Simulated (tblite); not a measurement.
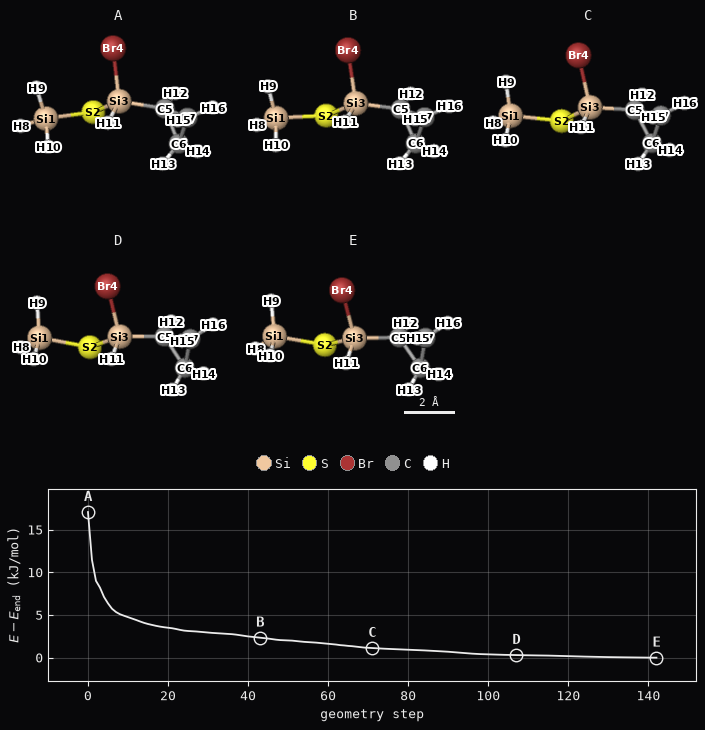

Frames of a relaxation of C₃H₉BrSSi₂, marked on the history of the run. The picture is a ball-and-stick view, seen at a tilt.

The calculation used GFN2-xTB geometry optimisation, gas phase in tblite 0.8.0. 

**Describe the path.**

After 142 geometry steps the energy has fallen by 17.1 kJ/mol. Br4 moves most after the best rigid fit: 0.95 Å. Largest moves by element: Br 0.95 Å, H 0.85 Å, Si 0.50 Å, S 0.38 Å, C 0.27 Å. Some distances before and after: Si3–H11 1.486 → 1.455 Å, S2–Si3 2.112 → 2.142 Å, Si1–H8 1.477 → 1.451 Å, Si1–H10 1.480 → 1.459 Å. Bond angles that change, for instance: Si1–S2–Si3 95.3° → 104.1°, S2–Si1–H8 109.2° → 101.6°, Br4–Si3–H11 109.9° → 103.3°. Among other motions, torsion angles change about S2–Si3 by about 30°. From step 0 to 43: H10 moves most (0.31 Å), energy −14.7 kJ/mol. From step 43 to 71: Br and H atoms move most (0.30 Å), energy −1.21 kJ/mol. From step 71 to 107: H atoms move most (0.29 Å), energy −0.82 kJ/mol. From step 107 to 142: Br4 moves most (0.26 Å), energy −0.31 kJ/mol.

| step | E − E(0), kJ/mol |
| --- | --- |
| 0 | 0.00 |
| 1 | -5.61 |
| 2 | -8.07 |
| 3 | -8.86 |
| 4 | -9.95 |
| 5 | -10.71 |
| 6 | -11.34 |
| 7 | -11.72 |
| 8 | -11.98 |
| 9 | -12.16 |
| 10 | -12.32 |
| 17 | -13.34 |
| 24 | -13.90 |
| 31 | -14.17 |
| 38 | -14.44 |
| 45 | -14.83 |
| 52 | -15.12 |
| 59 | -15.40 |
| 66 | -15.73 |
| 73 | -15.99 |
| 79 | -16.12 |
| 86 | -16.28 |
| 93 | -16.49 |
| 100 | -16.69 |
| 107 | -16.76 |
| 114 | -16.82 |
| 121 | -16.91 |
| 128 | -17.00 |
| 135 | -17.04 |
| 142 | -17.08 |

The GFN2-xTB geometry optimisation behind this (16 atoms in its input) took 1.9 s (wall time) on one thread of Intel Xeon at 2.7 GHz, with a peak memory of 0.18 GiB. The host was shared with other jobs, which can slow a run.
